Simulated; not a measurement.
## Molecular dynamics of CH₉NSi (part 1 of 4)

CH₉NSi, computed with RKS PBE-D4/6-31G*.

It belongs to a series of runs on one base structure; here: dynamics from the highest image of the converged band. Figures and captions count atoms from 1; the log counts them from 0 in places.

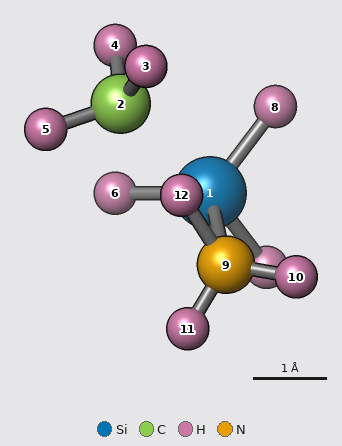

*The input geometry (ball-and-stick view, seen at an oblique angle; atoms are numbered from 1 in the order of the input).*

**The input**
```yaml
crystal:
  periodic: [false, false, false]
  atoms:
    - { symbol: Si, position_ang: [-0.340129, 0.109069, -0.000649] }
    - { symbol: C, position_ang: [-0.019074, -0.27153, 2.314025] }
    - { symbol: H, position_ang: [-0.558333, -0.955561, 3.003145] }
    - { symbol: H, position_ang: [0.901094, -0.817065, 2.039334] }
    - { symbol: H, position_ang: [0.30336, 0.609724, 2.901148] }
    - { symbol: H, position_ang: [0.903853, 0.936196, 0.142589] }
    - { symbol: H, position_ang: [-0.780903, 0.532835, -1.406281] }
    - { symbol: H, position_ang: [-0.225654, -1.373493, -0.174202] }
    - { symbol: "N", position_ang: [-1.996007, 0.654182, 0.81052] }
    - { symbol: H, position_ang: [-2.850842, 0.195774, 0.463655] }
    - { symbol: H, position_ang: [-2.146166, 1.671686, 0.838061] }
    - { symbol: H, position_ang: [-1.385098, 0.221682, 1.732557] }
basis:
  gaussian: { orbitals: "6-31G*" }
hamiltonian:
  xc: pbe
  dispersion: d4
md:
  timestep: 0.5
  n_steps: 200
  ensemble: nve
  temperature: 100.0
  initial_velocities: maxwell_boltzmann
  seed: 10686
```

Launch command:
```bash
dft run input.yaml --threads 1 --pin off --max-ram 2048MiB --backend cpu --events-out ev --progress --plain --runs-dir out
```

**Log**
```
Engine: dft, x86_64-unknown-linux-gnu
Functional definition: PBE
  parameter kappa = 0.804
  parameter beta = 0.06672455060314922
  exchange = pbe_x(kappa = kappa, mu = beta*pi^2/3)
  correlation = pbe_c(beta = beta)
965 factors; their error is unknown
mean field evaluation 1: about -10530.8214 eV, gradient 6.7e1 eV
mean field evaluation 2: about -10512.1207 eV, gradient 1.0e2 eV
mean field evaluation 4: about -10540.6452 eV, gradient 3.8e0 eV
mean field evaluation 8: about -10540.6237 eV, gradient 2.2e-1 eV
mean field evaluation 16: about -10540.6238 eV, gradient 2.3e-5 eV
mean field -10540.62383396 eV, -387.3607812066 hartree, gradient 2.3e-5 eV, S^2 0.000000; 0 other end points of the search recorded, 0 dependent functions left out
the calculation of the forces begins
reference -10540.62386451 eV, -387.3607823291 hartree; 18, 18 occupied and 49, 49 virtual orbitals, 965 factors
md step     0: t =     0.00 fs  T =   100.0 K  F+E_penalty+E_count = -10540.82225211 eV  E_kin = 0.129260 eV  conserved = -10540.69299211 eV  (25 SCF iters)
these checks for a lower state are left out or cut short: starts, cluster_reference, orbital_swaps, neighbouring_geometries, increment
965 factors; their error is unknown
mean field -10540.61902079 eV, -387.3606043260 hartree, gradient 1.2e-5 eV, S^2 0.000000; 0 other end points of the search recorded, 0 dependent functions left out
the calculation of the forces begins
reference -10540.61905138 eV, -387.3606054498 hartree; 18, 18 occupied and 49, 49 virtual orbitals, 965 factors
md step     1: t =     0.50 fs  T =    96.5 K  F+E_penalty+E_count = -10540.81762423 eV  E_kin = 0.124697 eV  conserved = -10540.69292718 eV  (29 SCF iters)
[... from here on the SCF iterations and repeated set-up lines of each step are left out, up to the last step ...]
md step     2: t =     1.00 fs  T =    86.7 K  F+E_penalty+E_count = -10540.80482415 eV  E_kin = 0.112118 eV  conserved = -10540.69270625 eV  (30 SCF iters)
md step     3: t =     1.50 fs  T =    73.5 K  F+E_penalty+E_count = -10540.78738142 eV  E_kin = 0.094985 eV  conserved = -10540.69239647 eV  (30 SCF iters)
md step     4: t =     2.00 fs  T =    60.4 K  F+E_penalty+E_count = -10540.77016880 eV  E_kin = 0.078060 eV  conserved = -10540.69210872 eV  (29 SCF iters)
md step     5: t =     2.50 fs  T =    50.9 K  F+E_penalty+E_count = -10540.75768383 eV  E_kin = 0.065732 eV  conserved = -10540.69195225 eV  (30 SCF iters)
md step     6: t =     3.00 fs  T =    46.7 K  F+E_penalty+E_count = -10540.75237508 eV  E_kin = 0.060394 eV  conserved = -10540.69198105 eV  (29 SCF iters)
md step     7: t =     3.50 fs  T =    47.7 K  F+E_penalty+E_count = -10540.75381753 eV  E_kin = 0.061651 eV  conserved = -10540.69216619 eV  (30 SCF iters)
md step     8: t =     4.00 fs  T =    51.6 K  F+E_penalty+E_count = -10540.75914560 eV  E_kin = 0.066730 eV  conserved = -10540.69241525 eV  (29 SCF iters)
md step     9: t =     4.50 fs  T =    55.6 K  F+E_penalty+E_count = -10540.76445536 eV  E_kin = 0.071831 eV  conserved = -10540.69262413 eV  (30 SCF iters)
md step    10: t =     5.00 fs  T =    57.0 K  F+E_penalty+E_count = -10540.76641350 eV  E_kin = 0.073690 eV  conserved = -10540.69272334 eV  (30 SCF iters)
md step    11: t =     5.50 fs  T =    54.7 K  F+E_penalty+E_count = -10540.76336692 eV  E_kin = 0.070672 eV  conserved = -10540.69269501 eV  (29 SCF iters)
md step    12: t =     6.00 fs  T =    48.8 K  F+E_penalty+E_count = -10540.75566524 eV  E_kin = 0.063101 eV  conserved = -10540.69256399 eV  (29 SCF iters)
md step    13: t =     6.50 fs  T =    40.9 K  F+E_penalty+E_count = -10540.74530594 eV  E_kin = 0.052928 eV  conserved = -10540.69237809 eV  (29 SCF iters)
md step    14: t =     7.00 fs  T =    33.3 K  F+E_penalty+E_count = -10540.73518810 eV  E_kin = 0.042996 eV  conserved = -10540.69219203 eV  (29 SCF iters)
md step    15: t =     7.50 fs  T =    28.0 K  F+E_penalty+E_count = -10540.72823811 eV  E_kin = 0.036182 eV  conserved = -10540.69205589 eV  (29 SCF iters)
md step    16: t =     8.00 fs  T =    26.8 K  F+E_penalty+E_count = -10540.72660098 eV  E_kin = 0.034594 eV  conserved = -10540.69200693 eV  (23 SCF iters)
md step    17: t =     8.50 fs  T =    30.2 K  F+E_penalty+E_count = -10540.73104431 eV  E_kin = 0.038983 eV  conserved = -10540.69206116 eV  (26 SCF iters)
md step    18: t =     9.00 fs  T =    37.5 K  F+E_penalty+E_count = -10540.74070939 eV  E_kin = 0.048502 eV  conserved = -10540.69220753 eV  (30 SCF iters)
md step    19: t =     9.50 fs  T =    47.1 K  F+E_penalty+E_count = -10540.75329750 eV  E_kin = 0.060890 eV  conserved = -10540.69240799 eV  (30 SCF iters)
md step    20: t =    10.00 fs  T =    56.5 K  F+E_penalty+E_count = -10540.76567725 eV  E_kin = 0.073070 eV  conserved = -10540.69260716 eV  (29 SCF iters)
md step    21: t =    10.50 fs  T =    63.4 K  F+E_penalty+E_count = -10540.77475975 eV  E_kin = 0.082012 eV  conserved = -10540.69274791 eV  (29 SCF iters)
md step    22: t =    11.00 fs  T =    66.2 K  F+E_penalty+E_count = -10540.77839509 eV  E_kin = 0.085607 eV  conserved = -10540.69278786 eV  (29 SCF iters)
md step    23: t =    11.50 fs  T =    64.5 K  F+E_penalty+E_count = -10540.77603062 eV  E_kin = 0.083319 eV  conserved = -10540.69271154 eV  (29 SCF iters)
md step    24: t =    12.00 fs  T =    59.1 K  F+E_penalty+E_count = -10540.76893035 eV  E_kin = 0.076391 eV  conserved = -10540.69253953 eV  (29 SCF iters)
md step    25: t =    12.50 fs  T =    52.2 K  F+E_penalty+E_count = -10540.75983249 eV  E_kin = 0.067505 eV  conserved = -10540.69232765 eV  (29 SCF iters)
md step    26: t =    13.00 fs  T =    46.3 K  F+E_penalty+E_count = -10540.75206200 eV  E_kin = 0.059909 eV  conserved = -10540.69215337 eV  (29 SCF iters)
md step    27: t =    13.50 fs  T =    43.5 K  F+E_penalty+E_count = -10540.74833091 eV  E_kin = 0.056246 eV  conserved = -10540.69208474 eV  (29 SCF iters)
md step    28: t =    14.00 fs  T =    44.5 K  F+E_penalty+E_count = -10540.74970461 eV  E_kin = 0.057560 eV  conserved = -10540.69214491 eV  (29 SCF iters)
md step    29: t =    14.50 fs  T =    48.7 K  F+E_penalty+E_count = -10540.75525328 eV  E_kin = 0.062955 eV  conserved = -10540.69229875 eV  (29 SCF iters)
md step    30: t =    15.00 fs  T =    54.2 K  F+E_penalty+E_count = -10540.76258153 eV  E_kin = 0.070108 eV  conserved = -10540.69247365 eV  (29 SCF iters)
md step    31: t =    15.50 fs  T =    59.0 K  F+E_penalty+E_count = -10540.76892673 eV  E_kin = 0.076327 eV  conserved = -10540.69260005 eV  (29 SCF iters)
md step    32: t =    16.00 fs  T =    61.6 K  F+E_penalty+E_count = -10540.77223562 eV  E_kin = 0.079595 eV  conserved = -10540.69264062 eV  (29 SCF iters)
md step    33: t =    16.50 fs  T =    61.3 K  F+E_penalty+E_count = -10540.77177329 eV  E_kin = 0.079179 eV  conserved = -10540.69259407 eV  (28 SCF iters)
md step    34: t =    17.00 fs  T =    58.6 K  F+E_penalty+E_count = -10540.76818146 eV  E_kin = 0.075699 eV  conserved = -10540.69248201 eV  (29 SCF iters)
md step    35: t =    17.50 fs  T =    54.8 K  F+E_penalty+E_count = -10540.76316879 eV  E_kin = 0.070836 eV  conserved = -10540.69233286 eV  (27 SCF iters)
md step    36: t =    18.00 fs  T =    51.7 K  F+E_penalty+E_count = -10540.75906221 eV  E_kin = 0.066887 eV  conserved = -10540.69217561 eV  (29 SCF iters)
md step    37: t =    18.50 fs  T =    51.3 K  F+E_penalty+E_count = -10540.75834047 eV  E_kin = 0.066304 eV  conserved = -10540.69203693 eV  (30 SCF iters)
md step    38: t =    19.00 fs  T =    55.1 K  F+E_penalty+E_count = -10540.76319048 eV  E_kin = 0.071248 eV  conserved = -10540.69194199 eV  (28 SCF iters)
md step    39: t =    19.50 fs  T =    64.4 K  F+E_penalty+E_count = -10540.77510500 eV  E_kin = 0.083196 eV  conserved = -10540.69190907 eV  (28 SCF iters)
md step    40: t =    20.00 fs  T =    79.4 K  F+E_penalty+E_count = -10540.79459706 eV  E_kin = 0.102654 eV  conserved = -10540.69194337 eV  (29 SCF iters)
md step    41: t =    20.50 fs  T =    99.9 K  F+E_penalty+E_count = -10540.82113293 eV  E_kin = 0.129102 eV  conserved = -10540.69203116 eV  (28 SCF iters)
md step    42: t =    21.00 fs  T =   124.7 K  F+E_penalty+E_count = -10540.85336466 eV  E_kin = 0.161225 eV  conserved = -10540.69213930 eV  (28 SCF iters)
md step    43: t =    21.50 fs  T =   152.8 K  F+E_penalty+E_count = -10540.88966620 eV  E_kin = 0.197445 eV  conserved = -10540.69222075 eV  (28 SCF iters)
md step    44: t =    22.00 fs  T =   183.1 K  F+E_penalty+E_count = -10540.92888304 eV  E_kin = 0.236655 eV  conserved = -10540.69222813 eV  (29 SCF iters)
md step    45: t =    22.50 fs  T =   215.8 K  F+E_penalty+E_count = -10540.97108554 eV  E_kin = 0.278950 eV  conserved = -10540.69213528 eV  (28 SCF iters)
md step    46: t =    23.00 fs  T =   252.2 K  F+E_penalty+E_count = -10541.01797928 eV  E_kin = 0.326009 eV  conserved = -10540.69196980 eV  (29 SCF iters)
md step    47: t =    23.50 fs  T =   294.5 K  F+E_penalty+E_count = -10541.07250737 eV  E_kin = 0.380667 eV  conserved = -10540.69184052 eV  (28 SCF iters)
md step    48: t =    24.00 fs  T =   344.5 K  F+E_penalty+E_count = -10541.13725978 eV  E_kin = 0.445318 eV  conserved = -10540.69194163 eV  (28 SCF iters, 3 dispersion substeps)
md step    49: t =    24.50 fs  T =   401.6 K  F+E_penalty+E_count = -10541.21167862 eV  E_kin = 0.519164 eV  conserved = -10540.69251421 eV  (28 SCF iters, 3 dispersion substeps)
md step    50: t =    25.00 fs  T =   460.3 K  F+E_penalty+E_count = -10541.28872855 eV  E_kin = 0.594986 eV  conserved = -10540.69374298 eV  (28 SCF iters, 3 dispersion substeps)
md step    51: t =    25.50 fs  T =   508.3 K  F+E_penalty+E_count = -10541.35264571 eV  E_kin = 0.657082 eV  conserved = -10540.69556328 eV  (28 SCF iters, 3 dispersion substeps)
md step    52: t =    26.00 fs  T =   528.7 K  F+E_penalty+E_count = -10541.38070829 eV  E_kin = 0.683342 eV  conserved = -10540.69736640 eV  (29 SCF iters, 3 dispersion substeps)
md step    53: t =    26.50 fs  T =   507.0 K  F+E_penalty+E_count = -10541.35310102 eV  E_kin = 0.655285 eV  conserved = -10540.69781638 eV  (28 SCF iters, 3 dispersion substeps)
md step    54: t =    27.00 fs  T =   446.3 K  F+E_penalty+E_count = -10541.27234663 eV  E_kin = 0.576839 eV  conserved = -10540.69550779 eV  (28 SCF iters, 3 dispersion substeps)
md step    55: t =    27.50 fs  T =   379.1 K  F+E_penalty+E_count = -10541.18105822 eV  E_kin = 0.490068 eV  conserved = -10540.69098998 eV  (27 SCF iters, 3 dispersion substeps)
md step    56: t =    28.00 fs  T =   357.3 K  F+E_penalty+E_count = -10541.14980321 eV  E_kin = 0.461841 eV  conserved = -10540.68796218 eV  (29 SCF iters, 3 dispersion substeps)
md step    57: t =    28.50 fs  T =   412.9 K  F+E_penalty+E_count = -10541.22338155 eV  E_kin = 0.533688 eV  conserved = -10540.68969340 eV  (29 SCF iters, 3 dispersion substeps)
md step    58: t =    29.00 fs  T =   527.5 K  F+E_penalty+E_count = -10541.37635823 eV  E_kin = 0.681876 eV  conserved = -10540.69448184 eV  (28 SCF iters, 3 dispersion substeps)
md step    59: t =    29.50 fs  T =   648.5 K  F+E_penalty+E_count = -10541.53629114 eV  E_kin = 0.838218 eV  conserved = -10540.69807351 eV  (28 SCF iters, 3 dispersion substeps)
md step    60: t =    30.00 fs  T =   731.2 K  F+E_penalty+E_count = -10541.64380190 eV  E_kin = 0.945135 eV  conserved = -10540.69866660 eV  (29 SCF iters, 3 dispersion substeps)
md step    61: t =    30.50 fs  T =   761.9 K  F+E_penalty+E_count = -10541.68208423 eV  E_kin = 0.984858 eV  conserved = -10540.69722608 eV  (28 SCF iters, 3 dispersion substeps)
md step    62: t =    31.00 fs  T =   751.4 K  F+E_penalty+E_count = -10541.66647226 eV  E_kin = 0.971210 eV  conserved = -10540.69526186 eV  (28 SCF iters, 3 dispersion substeps)
md step    63: t =    31.50 fs  T =   719.0 K  F+E_penalty+E_count = -10541.62305392 eV  E_kin = 0.929418 eV  conserved = -10540.69363568 eV  (28 SCF iters, 3 dispersion substeps)
md step    64: t =    32.00 fs  T =   682.7 K  F+E_penalty+E_count = -10541.57502046 eV  E_kin = 0.882463 eV  conserved = -10540.69255761 eV  (28 SCF iters, 3 dispersion substeps)
md step    65: t =    32.50 fs  T =   654.9 K  F+E_penalty+E_count = -10541.53845202 eV  E_kin = 0.846534 eV  conserved = -10540.69191845 eV  (28 SCF iters, 3 dispersion substeps)
md step    66: t =    33.00 fs  T =   643.4 K  F+E_penalty+E_count = -10541.52322519 eV  E_kin = 0.831683 eV  conserved = -10540.69154251 eV  (28 SCF iters, 3 dispersion substeps)
md step    67: t =    33.50 fs  T =   652.9 K  F+E_penalty+E_count = -10541.53527834 eV  E_kin = 0.843968 eV  conserved = -10540.69130984 eV  (28 SCF iters, 3 dispersion substeps)
md step    68: t =    34.00 fs  T =   686.3 K  F+E_penalty+E_count = -10541.57826515 eV  E_kin = 0.887071 eV  conserved = -10540.69119404 eV  (28 SCF iters, 3 dispersion substeps)
md step    69: t =    34.50 fs  T =   744.7 K  F+E_penalty+E_count = -10541.65390960 eV  E_kin = 0.962651 eV  conserved = -10540.69125892 eV  (28 SCF iters, 3 dispersion substeps)
md step    70: t =    35.00 fs  T =   827.3 K  F+E_penalty+E_count = -10541.76105015 eV  E_kin = 1.069415 eV  conserved = -10540.69163469 eV  (28 SCF iters, 3 dispersion substeps)
md step    71: t =    35.50 fs  T =   929.3 K  F+E_penalty+E_count = -10541.89373330 eV  E_kin = 1.201256 eV  conserved = -10540.69247757 eV  (28 SCF iters, 3 dispersion substeps)
md step    72: t =    36.00 fs  T =  1040.6 K  F+E_penalty+E_count = -10542.03903984 eV  E_kin = 1.345143 eV  conserved = -10540.69389731 eV  (28 SCF iters, 3 dispersion substeps)
md step    73: t =    36.50 fs  T =  1145.0 K  F+E_penalty+E_count = -10542.17583277 eV  E_kin = 1.480009 eV  conserved = -10540.69582362 eV  (28 SCF iters, 3 dispersion substeps)
md step    74: t =    37.00 fs  T =  1221.4 K  F+E_penalty+E_count = -10542.27651325 eV  E_kin = 1.578727 eV  conserved = -10540.69778650 eV  (27 SCF iters, 3 dispersion substeps)
md step    75: t =    37.50 fs  T =  1250.3 K  F+E_penalty+E_count = -10542.31491320 eV  E_kin = 1.616186 eV  conserved = -10540.69872741 eV  (28 SCF iters, 3 dispersion substeps)
md step    76: t =    38.00 fs  T =  1226.2 K  F+E_penalty+E_count = -10542.28231403 eV  E_kin = 1.584992 eV  conserved = -10540.69732220 eV  (28 SCF iters, 3 dispersion substeps)
md step    77: t =    38.50 fs  T =  1169.8 K  F+E_penalty+E_count = -10542.20547472 eV  E_kin = 1.512089 eV  conserved = -10540.69338610 eV  (28 SCF iters, 3 dispersion substeps)
md step    78: t =    39.00 fs  T =  1126.9 K  F+E_penalty+E_count = -10542.14608310 eV  E_kin = 1.456675 eV  conserved = -10540.68940806 eV  (27 SCF iters, 3 dispersion substeps)
md step    79: t =    39.50 fs  T =  1140.6 K  F+E_penalty+E_count = -10542.16320779 eV  E_kin = 1.474286 eV  conserved = -10540.68892223 eV  (28 SCF iters, 3 dispersion substeps)
md step    80: t =    40.00 fs  T =  1216.1 K  F+E_penalty+E_count = -10542.26411558 eV  E_kin = 1.571912 eV  conserved = -10540.69220324 eV  (27 SCF iters, 3 dispersion substeps)
md step    81: t =    40.50 fs  T =  1318.5 K  F+E_penalty+E_count = -10542.40024391 eV  E_kin = 1.704243 eV  conserved = -10540.69600076 eV  (27 SCF iters, 3 dispersion substeps)
md step    82: t =    41.00 fs  T =  1403.6 K  F+E_penalty+E_count = -10542.51200465 eV  E_kin = 1.814292 eV  conserved = -10540.69771240 eV  (28 SCF iters, 3 dispersion substeps)
md step    83: t =    41.50 fs  T =  1447.1 K  F+E_penalty+E_count = -10542.56779310 eV  E_kin = 1.870500 eV  conserved = -10540.69729279 eV  (28 SCF iters, 3 dispersion substeps)
md step    84: t =    42.00 fs  T =  1448.4 K  F+E_penalty+E_count = -10542.56811711 eV  E_kin = 1.872239 eV  conserved = -10540.69587811 eV  (28 SCF iters, 3 dispersion substeps)
md step    85: t =    42.50 fs  T =  1420.6 K  F+E_penalty+E_count = -10542.53060784 eV  E_kin = 1.836217 eV  conserved = -10540.69439075 eV  (28 SCF iters, 3 dispersion substeps)
md step    86: t =    43.00 fs  T =  1379.4 K  F+E_penalty+E_count = -10542.47616589 eV  E_kin = 1.782960 eV  conserved = -10540.69320547 eV  (28 SCF iters, 3 dispersion substeps)
md step    87: t =    43.50 fs  T =  1338.5 K  F+E_penalty+E_count = -10542.42247287 eV  E_kin = 1.730112 eV  conserved = -10540.69236065 eV  (27 SCF iters, 3 dispersion substeps)
md step    88: t =    44.00 fs  T =  1308.1 K  F+E_penalty+E_count = -10542.38263980 eV  E_kin = 1.690849 eV  conserved = -10540.69179041 eV  (28 SCF iters, 3 dispersion substeps)
md step    89: t =    44.50 fs  T =  1295.3 K  F+E_penalty+E_count = -10542.36573224 eV  E_kin = 1.674292 eV  conserved = -10540.69144052 eV  (28 SCF iters, 3 dispersion substeps)
md step    90: t =    45.00 fs  T =  1304.4 K  F+E_penalty+E_count = -10542.37736446 eV  E_kin = 1.686061 eV  conserved = -10540.69130379 eV  (28 SCF iters, 3 dispersion substeps)
md step    91: t =    45.50 fs  T =  1337.1 K  F+E_penalty+E_count = -10542.41974527 eV  E_kin = 1.728328 eV  conserved = -10540.69141678 eV  (28 SCF iters, 3 dispersion substeps)
md step    92: t =    46.00 fs  T =  1392.0 K  F+E_penalty+E_count = -10542.49111838 eV  E_kin = 1.799270 eV  conserved = -10540.69184874 eV  (28 SCF iters, 3 dispersion substeps)
md step    93: t =    46.50 fs  T =  1463.8 K  F+E_penalty+E_count = -10542.58475012 eV  E_kin = 1.892065 eV  conserved = -10540.69268510 eV  (28 SCF iters, 3 dispersion substeps)
md step    94: t =    47.00 fs  T =  1542.5 K  F+E_penalty+E_count = -10542.68780512 eV  E_kin = 1.993818 eV  conserved = -10540.69398759 eV  (28 SCF iters, 3 dispersion substeps)
md step    95: t =    47.50 fs  T =  1613.1 K  F+E_penalty+E_count = -10542.78084580 eV  E_kin = 2.085155 eV  conserved = -10540.69569081 eV  (28 SCF iters, 3 dispersion substeps)
md step    96: t =    48.00 fs  T =  1657.2 K  F+E_penalty+E_count = -10542.83956184 eV  E_kin = 2.142153 eV  conserved = -10540.69740873 eV  (27 SCF iters, 3 dispersion substeps)
md step    97: t =    48.50 fs  T =  1658.1 K  F+E_penalty+E_count = -10542.84146865 eV  E_kin = 2.143226 eV  conserved = -10540.69824219 eV  (28 SCF iters, 3 dispersion substeps)
md step    98: t =    49.00 fs  T =  1611.2 K  F+E_penalty+E_count = -10542.77968508 eV  E_kin = 2.082672 eV  conserved = -10540.69701263 eV  (28 SCF iters, 3 dispersion substeps)
md step    99: t =    49.50 fs  T =  1536.1 K  F+E_penalty+E_count = -10542.67906134 eV  E_kin = 1.985604 eV  conserved = -10540.69345737 eV  (28 SCF iters, 3 dispersion substeps)
md step   100: t =    50.00 fs  T =  1475.4 K  F+E_penalty+E_count = -10542.59681743 eV  E_kin = 1.907109 eV  conserved = -10540.68970846 eV  (28 SCF iters, 3 dispersion substeps)
md step   101: t =    50.50 fs  T =  1470.2 K  F+E_penalty+E_count = -10542.58954050 eV  E_kin = 1.900430 eV  conserved = -10540.68911010 eV  (29 SCF iters, 3 dispersion substeps)
md step   102: t =    51.00 fs  T =  1527.1 K  F+E_penalty+E_count = -10542.66617525 eV  E_kin = 1.973958 eV  conserved = -10540.69221745 eV  (28 SCF iters, 3 dispersion substeps)
md step   103: t =    51.50 fs  T =  1612.6 K  F+E_penalty+E_count = -10542.78046092 eV  E_kin = 2.084446 eV  conserved = -10540.69601473 eV  (28 SCF iters, 3 dispersion substeps)
md step   104: t =    52.00 fs  T =  1682.7 K  F+E_penalty+E_count = -10542.87279749 eV  E_kin = 2.175033 eV  conserved = -10540.69776431 eV  (27 SCF iters, 3 dispersion substeps)
```

The PBE-D4/6-31G* dynamics run behind this (12 atoms in its input) took 5.5 min (wall time) on one thread of Intel Xeon at 2.6 GHz (Ice Lake), with a peak memory of 0.13 GiB. The host was shared with other jobs. The program was a development build.
